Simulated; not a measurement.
TiO$_{2}$: single-point calculation

The run: single-point calculation of TiO$_{2}$ (Fm-3m, 3 atoms in the cell). Method and program: DFT, PBE, plane waves, PAW, Ueff = 3 eV on Ti d, no spin polarisation.

The structure was built on a prototype by a generator; it need not be a known phase.

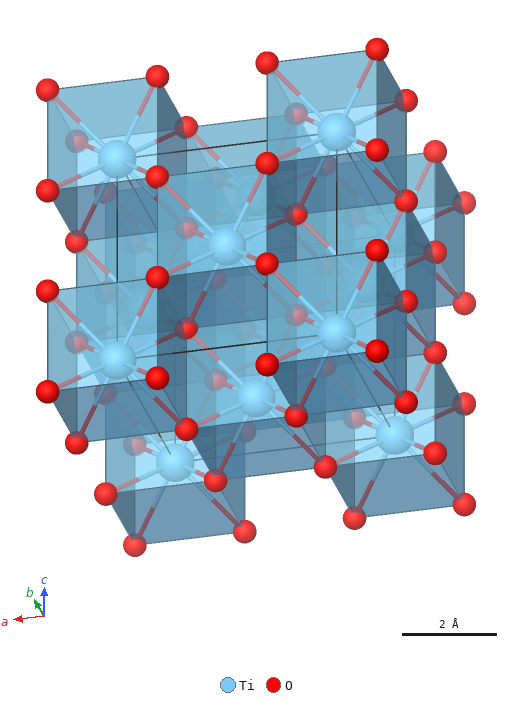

**Figure 1.** The input geometry (polyhedral view of the cell 4 times as large as that of the calculation, set on its symmetry axes, seen at an oblique angle; polyhedra are completed across the faces of the cell).

### Key numbers

| quantity | value |
| --- | --- |
| outcome | converged |
| space group (tolerance 0.01 Å) | Fm-3m (225) |
| electrons treated | 24 |
| free energy | −3635.4238 eV |
| Fermi energy | 12.740 eV |
| gap on the k-point mesh | 1.75 eV |
| pressure | −0.01 GPa |
| largest force (length of the vector) | under 0.001 eV/Å |
| hardware | 8 threads of Arm Neoverse V1, 24 GiB of memory available, shared host |
| wall time | 0.64 s (CPU time 3.4 s) |
| peak memory | 0.33 GiB |

Settings chosen away from the usual ones: scf.n_extra_bands set to 8.

### Input file
```yaml
crystal:
  lattice:
    - [0.0, 2.4250719759, 2.4250719759]
    - [2.4250719759, 0.0, 2.4250719759]
    - [2.4250719759, 2.4250719759, 0.0]
  atoms:
    - { symbol: Ti, position: [0.0, 0.0, 0.0] }
    - { symbol: O, position: [0.25, 0.25, 0.25] }
    - { symbol: O, position: [0.75, 0.75, 0.75] }
basis:
  ecutwfc: 420
kpoints:
  mp_grid: { grid: [10, 10, 10] }
hamiltonian:
  xc: pbe
  hubbard: { sites: [{ species: Ti, l: d, u_eff: 3.0 }] }
scf:
  occupations: { method: gaussian, width: 0.02 }
  n_extra_bands: 8
output:
  forces: true
  eigenvalues: true
  stress: true
```

Run as:
```bash
dft run input.yaml --threads 8 --pin off --max-ram 14336MiB --backend cpu --events-out ev --progress --plain --runs-dir out
```

### What the program printed
```
Ti: projections on atomic orbitals take those of the free atom [Ne] 3s2 3p6 3d2 4s2, of charge +0.00 (hamiltonian.pseudopotentials.projection_atoms); the dataset's partial waves leave at most 4.1e-7 of an orbital's norm unspanned inside its sphere
O: projections on atomic orbitals take those of the free atom [He] 2s2 2p4, of charge +0.00 (hamiltonian.pseudopotentials.projection_atoms); the dataset's partial waves leave at most 1.9e-8 of an orbital's norm unspanned inside its sphere
scf.n_extra_bands = 8 over 12 filled bands (N_el = 24.0): the run solves 20 bands
Engine: dft, aarch64-unknown-linux-gnu
Pseudopotentials: kind: paw
Pseudopotential: Ti, paw, valence charge 12, recommended cutoff 420 eV (normal), Ti.paw
Pseudopotential: O, paw, valence charge 6, recommended cutoff 420 eV (normal), O.paw
Functional definition: PBE
  parameter kappa = 0.804
  parameter beta = 0.06672455060314922
  exchange = pbe_x(kappa = kappa, mu = beta*pi^2/3)
  correlation = pbe_c(beta = beta)
Crystal: 3 atoms, lattice volume = 28.524 Å³
Basis set: ecut = 420 eV, 537 PW (Γ), exchange–correlation on 48×48×48 points (8 copies of the dense FFT grid, shifted against one another)
Bands: 20, of which v1, the nominal top of the filled ones, is band 12 counted from 1 (11 counted from 0)
Symmetry: 48 space group operations
Space group: Fm-3m (ITA 225), of the structure as read, at distance tolerance 3.1e-5 Å
k-points: 47 of 1000
Non-local potential: Ti, projectors of the file, l = 0: 3, l = 1: 2, l = 2: 3, l = 3: 1
Non-local potential: O, projectors of the file, l = 0: 2, l = 1: 2, l = 2: 1
PAW form: soft (Blöchl's): semilocal exchange-correlation on the pseudo side does not see the compensation charge
PAW one-centre angular grid: Ti, 590 points (default); XC on 64 Gauss nodes
PAW one-centre angular grid: O, 110 points (default); XC on 64 Gauss nodes
Initial density: superposition of atomic densities (chi_scale 0.1, normalization cell, long waves kept (reshape's long-wave potential 0.00 eV rms))
Initial wavefunctions: pseudopotential atomic-orbital guess
Functional: x = pbe(κ = 0.804, μ = 0.2195149727645171), c = pbe(β = 0.06672455060314922)
SCF iter   1: F=—  HF=-3635.663984 eV  |F-HF|=—  |Δ(HF+E_count)|=         —  Δρ=9.49e-2  dr2=2.83e0  ethr=3.10e-3  ⟨swp⟩=5.0  Hψ=3766  notcnv=0
preconditioner: auto → none  [insulator: Δε(μ)=2.600 eV  Ē_g=14.721 eV  σ=0.020 eV  W_gap=1.00  n_scr=14 (ndim 8)  ℏωp=27.8 eV  f_vac=0.000  D(μ)=0.00/eV (n_scr^D=0)  ε∞_Penn≈4.6]
SCF iter   2: F=—  HF=-3636.514638 eV  |F-HF|=—  |Δ(HF+E_count)|=   8.51e-1  Δρ=1.92e-1  dr2=1.06e1  ethr=3.10e-3  ⟨swp⟩=2.7  Hψ=2056  notcnv=0  defer=135  recentre
SCF iter   3: F=—  HF=-3635.413827 eV  |F-HF|=—  |Δ(HF+E_count)|=    1.10e0  Δρ=4.92e-2  dr2=7.49e-1  ethr=3.10e-3  ⟨swp⟩=2.3  Hψ=1680  notcnv=0  defer=131
SCF iter   4: F=—  HF=-3635.409563 eV  |F-HF|=—  |Δ(HF+E_count)|=   4.26e-3  Δρ=1.27e-2  dr2=1.90e-2  ethr=3.10e-3  ⟨swp⟩=2.3  Hψ=1528  notcnv=0  defer=131
SCF iter   5: F=—  HF=-3635.425228 eV  |F-HF|=—  |Δ(HF+E_count)|=   1.57e-2  Δρ=5.07e-3  dr2=8.66e-3  ethr=7.93e-5  ⟨swp⟩=2.6  Hψ=1495  notcnv=0  defer=132
SCF iter   6: F=—  HF=-3635.423902 eV  |F-HF|=—  |Δ(HF+E_count)|=   1.33e-3  Δρ=1.46e-3  dr2=7.07e-4  ethr=3.61e-5  ⟨swp⟩=2.0  Hψ=1048  notcnv=0  defer=132
SCF iter   7: F=—  HF=-3635.423798 eV  |F-HF|=—  |Δ(HF+E_count)|=   1.04e-4  Δρ=9.61e-5  dr2=1.90e-6  ethr=2.95e-6  ⟨swp⟩=2.8  Hψ=1396  notcnv=0  defer=132
SCF iter   8: F=—  HF=-3635.423802 eV  |F-HF|=—  |Δ(HF+E_count)|=   3.25e-6  Δρ=1.39e-5  dr2=7.27e-8  ethr=4.17e-10  ⟨swp⟩=7.9  Hψ=4440  notcnv=0
SCF iter   9: F=-3635.423802 eV  HF=-3635.423802 eV  |F-HF|=2.02e-8  |Δ(HF+E_count)|=   4.35e-9  Δρ=8.04e-6  dr2=2.21e-8  ethr=3.03e-10  ⟨swp⟩=2.2  Hψ=2509  notcnv=0
SCF 1 converged in 9 iterations: F = -3635.423802 eV  dr2 = 2.21e-8
  greatest PAW one-centre occupation: 0.999 electrons in one spin orbital (limit 2), on the Ti atom at site 0 (counted from 0), in its partial waves of l = 0
SCF converged after 9 iterations
Free energy (F): -3635.423802 eV
Harris-Foulkes:  -3635.423802 eV  (|F-HF|=2.02e-8)
Internal energy: -3635.423802 eV  (E = F + TS)
E sigma→0 (E₀):  -3635.423802 eV
Fermi energy:    12.739665 eV
--- Per-component energies (eV) ---
  E_band       = -151.534734
  E_kinetic    = 622.462202
  E_local      = -1319.158335  (includes V_loc(G=0)·N_el)
  E_nonlocal   = 97.677574
  E_hartree    = 497.428656
  E_xc         = -246.871032
  E_vxc        = -312.743791  (∫ρ·V_xc dr)
  E_hubbard    = 2.344585  (on-site DFT+U / exact-exchange correction)
  E_vhub       = 1.581105  (the Hubbard potential's part of the band-sum identity)
  E_paw        = -1359.893462  (= ΣΔE_a)
  E_vpaw       = -236.217766  (= ΣTr[D̂ρ^β])
  E_aug_tail   = 0.004839  (compensation charges beyond the density's cutoff)
  E_ewald      = -1929.418828
  E_smearing   = -0.000000  (= −TS)
  E_closure    = -0.000000  (closes the sum)
  Σ components = -3635.423802   (vs F -3635.423802, Δ=0.00e0)
--- Forces (eV/Å), atoms counted from 1 ---
  atom   1  Ti    -0.00000000     0.00000000     0.00000000
  atom   2  O      0.00000000    -0.00000000    -0.00000000
  atom   3  O      0.00000000     0.00000000     0.00000000
  max |Σ_I F_I| component: 1.39e-17 eV/Å
--- Stress (GPa, compression-positive) ---
       -0.012947      -0.000000       0.000000
        0.000000      -0.012947       0.000000
       -0.000000       0.000000      -0.012947
  P = ⅓ Tr σ = -0.0129 GPa (-0.129 kbar)
--- Band table (eV; the first three rows and the last of 47) ---
  k-point 0: bands = ["-46.6271", "-22.6859", "-22.6859", "-22.6859", "-7.6706", "-3.9890", "6.1335", "6.1335", "6.1335", "11.0000", "11.0000", "11.0000", "13.6151", "13.6151", "16.9391", "16.9391", "16.9391", "19.1061", "25.6230", "25.6230"]
  k-point 1: bands = ["-46.6253", "-22.7062", "-22.6884", "-22.6884", "-7.5571", "-4.1145", "6.2214", "6.2214", "6.3759", "10.7164", "10.7773", "10.7773", "13.7703", "13.7703", "16.6588", "16.8515", "16.8515", "19.4706", "25.5232", "25.9328"]
  k-point 2: bands = ["-46.6202", "-22.7586", "-22.6947", "-22.6947", "-7.2424", "-4.4349", "6.4647", "6.4647", "6.9976", "10.0569", "10.3014", "10.3014", "14.0090", "14.0090", "15.9332", "16.6761", "16.6761", "20.4020", "25.3323", "26.8126"]
  k-point 46: bands = ["-46.6016", "-22.8477", "-22.8008", "-22.7488", "-5.6565", "-5.5236", "5.6958", "6.3959", "8.1887", "8.9891", "9.9885", "11.6521", "14.2316", "14.4064", "14.7994", "15.1602", "15.9881", "23.2040", "27.0912", "27.1413"]
Occupation matrices written to [file]
```

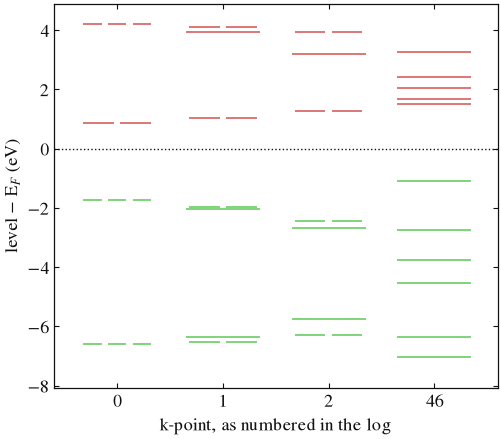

**Figure 2.** Kohn–Sham levels near the Fermi level (dotted) at the few k-points that the log prints; levels within 0.02 eV of each other stand side by side. Among these points the highest filled and lowest empty levels are 1.96 eV apart; the gap on the full mesh, 1.75 eV, has an edge at a point that isn't printed.
